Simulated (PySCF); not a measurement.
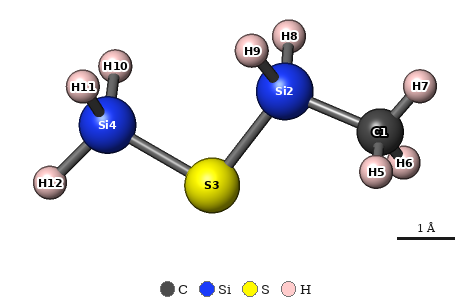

Fig. 1: The structure (ball-and-stick view, seen at a tilt; atoms are numbered from 1 in the order of the input). Bond lengths as drawn: C–H 1.10 Å, C–Si 1.87 Å, H–Si 1.49 to 1.50 Å and S–Si 2.15 to 2.16 Å.

**CH₈SSi₂: one change and its effect**

System: CH₈SSi₂, SMILES C[SiH2]S[SiH3].
Method of run 1: GIAO PBE0/STO-3G NMR shielding, non-relativistic, gas phase (PySCF 2.14.0).

The geometry comes from this level: PBE0-D3(BJ)/def2-SVP. Text and figures count atoms from 1; the logs count them from 0 in places.

## Input file, run 1
```
{"job": {"kind": "nmr", "xc": "PBE0", "basis": "STO-3G", "pop": true}, "charge": 0, "multiplicity": 1}
C     -2.192866     0.381343     0.316449
Si    -0.445079     0.447713     0.975567
S      0.862708     0.707044    -0.722092
Si     2.740770     0.864267     0.307396
H     -2.443572     1.318077    -0.203469
H     -2.309828    -0.451991    -0.392242
H     -2.906919     0.239006     1.142479
H     -0.085433    -0.809970     1.700484
H     -0.264378     1.589703     1.924706
H      3.022181    -0.366854     1.105873
H      2.753315     2.039816     1.229356
H      3.783202     1.034099    -0.743633
```

The first line tells a small driver script what to run in PySCF; the rest is the geometry in Å.

Command:
```bash
OMP_NUM_THREADS=1 python <driver script> task.json out
```

Hardware: 1 CPU thread, shared host.

## Output (run 1)
```
coarse grid: 10920 points
cycle   1  E = -1008.1091879794  dE = -5.615e-01  |g| = 3.695e-01  |ddm| = 3.796e+00
cycle   2  E = -1008.1137037301  dE = -4.516e-03  |g| = 3.717e-01  |ddm| = 1.447e+00
cycle   3  E = -1008.1707895187  dE = -5.709e-02  |g| = 9.333e-03  |ddm| = 7.257e-01
cycle   4  E = -1008.1708237660  dE = -3.425e-05  |g| = 4.626e-03  |ddm| = 2.758e-02
cycle   5  E = -1008.1708331912  dE = -9.425e-06  |g| = 9.389e-04  |ddm| = 1.056e-02
final grid: 89784 points
cycle   6  E = -1008.1376464503  dE = -3.099e-06  |g| = 2.093e-03  |ddm| = 8.961e-03
cycle   7  E = -1008.1376469507  dE = -5.005e-07  |g| = 1.815e-03  |ddm| = 6.430e-03
cycle   8  E = -1008.1376481165  dE = -1.166e-06  |g| = 1.011e-04  |ddm| = 2.890e-03
cycle   9  E = -1008.1376481207  dE = -4.179e-09  |g| = 7.053e-06  |ddm| = 1.862e-04
cycle  10  E = -1008.1376481207  dE = -1.569e-11  |g| = 5.502e-07  |ddm| = 1.129e-05
converged SCF energy = -1008.1376481207

GIAO shielding tensors (ppm)
atom      isotropic    diamagn.    paramagn.     s11        s22        s33       span
  0 C      236.585     246.293      -9.708    229.594    238.269    241.892     12.299
  1 Si     537.250     871.807    -334.557    491.764    517.301    602.685    110.921
  2 S     1045.313    1048.200      -2.887   1028.901   1037.472   1069.565     40.665
  3 Si     564.854     869.737    -304.883    520.150    540.615    633.796    113.646
  4 H       32.443      30.269       2.174     26.568     30.026     40.735     14.167
  5 H       32.449      31.325       1.123     26.575     30.024     40.747     14.172
  6 H       32.585      29.301       3.284     26.690     28.843     42.224     15.534
  7 H       30.846      33.912      -3.066     26.281     29.182     37.075     10.794
  8 H       30.872      32.741      -1.869     26.246     29.380     36.989     10.743
  9 H       30.955      31.890      -0.935     26.849     28.779     37.236     10.387
 10 H       30.946      30.821       0.125     26.860     28.746     37.231     10.371
 11 H       30.701      29.927       0.774     26.498     27.751     37.853     11.355
```

Run 2 used a changed input.

## The two runs side by side

```tsv
quantity	run 1	run 2
outcome	converged	converged
total energy (hartree)	−1008.137648	−1019.541884
HOMO (eV)	−3.35	−7.17
LUMO (eV)	5.85	−0.04
dipole moment (D)	0.94	1.90
shielding of C1 (ppm)	236.6	202.1
shielding of Si2 (ppm)	537.2	441.8
shielding of S3 (ppm)	1045.3	898.7
shielding of Si4 (ppm)	564.9	469.1
shielding of H8 (ppm)	30.8	28.2
shielding of H9 (ppm)	30.9	28.3
shielding of H10 (ppm)	31.0	28.5
SCF iterations	10	11
basis functions	40	64
wall time (shared host)	4.5 s	8.6 s
```

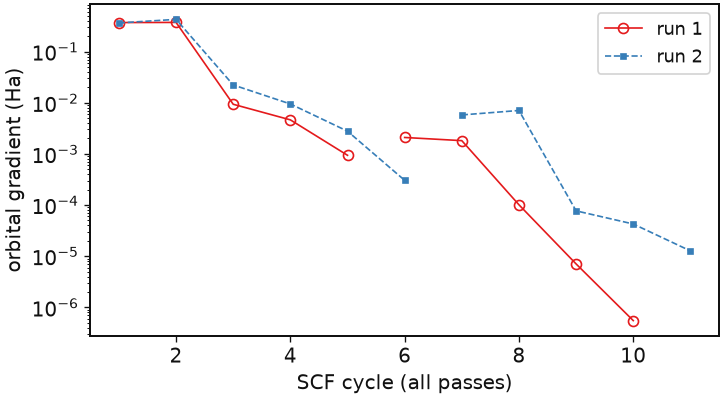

Fig. 2: Convergence of the two runs: orbital gradient against the SCF cycle. A break in a curve parts two SCF passes (coarse and final grid). Run 1 takes 10 cycles in all, and run 2 takes 11.

What was changed in the input?

The change (lines with − go, lines with + come):
```diff
-"basis": "STO-3G"
+"basis": "6-31G"
```

The total energy of run 2 is 7156.3 kcal/mol lower, which measures the change of settings and not a stability. The HOMO goes from −3.35 to −7.17 eV. The LUMO goes from 5.85 to −0.04 eV. The dipole moment goes from 0.94 to 1.90 D. Of all shieldings, the largest change is that of S3, by −146.7 ppm. The SCF takes 11 iterations against 10. The basis functions go from 40 to 64.

## Output (run 2)
```
coarse grid: 10920 points
cycle   1  E = -1019.5570937883  dE =  5.364e-02  |g| = 3.634e-01  |ddm| = 2.914e+00
cycle   2  E = -1019.5418719778  dE =  1.522e-02  |g| = 4.262e-01  |ddm| = 1.120e+00
cycle   3  E = -1019.6017523178  dE = -5.988e-02  |g| = 2.227e-02  |ddm| = 6.337e-01
cycle   4  E = -1019.6019305987  dE = -1.783e-04  |g| = 9.463e-03  |ddm| = 5.783e-02
cycle   5  E = -1019.6019617280  dE = -3.113e-05  |g| = 2.778e-03  |ddm| = 1.861e-02
cycle   6  E = -1019.6019642190  dE = -2.491e-06  |g| = 3.043e-04  |ddm| = 3.961e-03
final grid: 89784 points
cycle   7  E = -1019.5418736177  dE = -2.243e-06  |g| = 5.776e-03  |ddm| = 1.757e-02
cycle   8  E = -1019.5418684568  dE =  5.161e-06  |g| = 7.058e-03  |ddm| = 1.646e-02
cycle   9  E = -1019.5418839772  dE = -1.552e-05  |g| = 7.693e-05  |ddm| = 9.220e-03
cycle  10  E = -1019.5418839793  dE = -2.084e-09  |g| = 4.260e-05  |ddm| = 2.472e-04
cycle  11  E = -1019.5418839800  dE = -6.614e-10  |g| = 1.269e-05  |ddm| = 8.491e-05
converged SCF energy = -1019.5418839800

GIAO shielding tensors (ppm)
atom      isotropic    diamagn.    paramagn.     s11        s22        s33       span
  0 C      202.092     253.025     -50.934    193.629    201.786    210.860     17.230
  1 Si     441.780     881.660    -439.879    400.483    424.339    500.519    100.036
  2 S      898.652    1058.616    -159.964    884.975    893.714    917.266     32.290
  3 Si     469.123     880.747    -411.624    427.125    450.113    530.130    103.005
  4 H       31.869      29.830       2.038     26.525     29.957     39.124     12.600
  5 H       31.879      30.137       1.741     26.534     29.943     39.159     12.626
  6 H       32.275      29.346       2.929     26.703     28.876     41.247     14.544
  7 H       28.217      30.085      -1.868     23.836     26.843     33.973     10.138
  8 H       28.271      30.128      -1.857     23.876     27.050     33.887     10.011
  9 H       28.453      28.664      -0.212     24.355     26.453     34.551     10.196
 10 H       28.444      28.581      -0.136     24.351     26.453     34.529     10.178
 11 H       28.243      28.770      -0.527     24.057     25.527     35.146     11.089
```

Hardware used for the timed runs behind this: one thread of Arm Neoverse N1. The machines were shared with other jobs.
